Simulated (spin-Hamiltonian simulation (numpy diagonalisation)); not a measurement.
# Simulated EPR of Cd⁺

This powder spectrum is simulated, not measured: a spin Hamiltonian for Cd⁺ (an ion with a single 5s electron) with chosen parameters was diagonalised for many field directions at 9.6 GHz.

| parameter | value |
| --- | --- |
| electron spin S | 1/2 |
| g along x, y, z | 1.9865, 1.9828, 1.9823 |
| A(¹¹³Cd) along x, y, z (MHz) | −11600, −11670, −11650 |
| isotopes | natural |
| neighbouring atoms | 2 × K, 9.80 MHz (isotropic) and a dipolar part of 0.170 MHz to ³⁹K |
| microwave frequency (GHz) | 9.6 |
| line width, peak to peak (mT) | 2.5 |

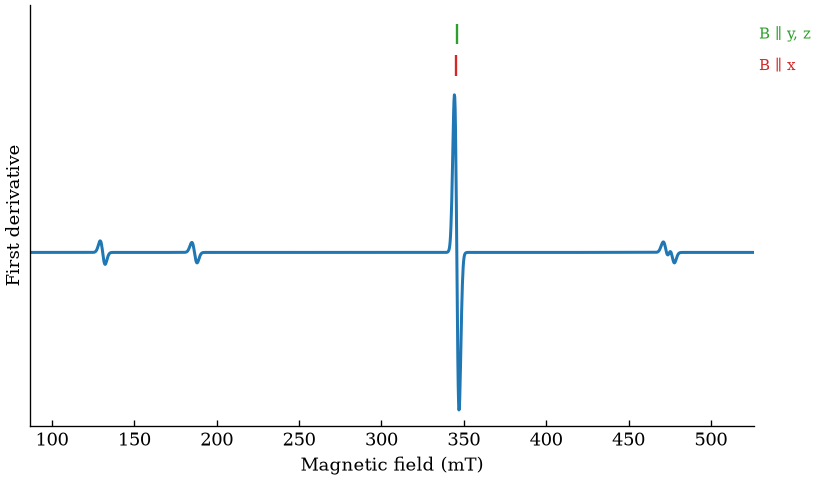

The marks above the curve show where single crystallites absorb with the field along the named axis, hyperfine splitting left out.

**Where do ¹¹³Cd atoms absorb, and why not evenly on both sides of 346 mT?** At 186.9 and 476.9 mT for a field along z. The hyperfine coupling of 11.6 GHz isn't small beside the microwave quantum of 9.6 GHz, so electron and nuclear spin don't follow the field separately. ¹¹¹Cd, whose coupling is 4 % smaller, absorbs at 131.2 and 473.2 mT.
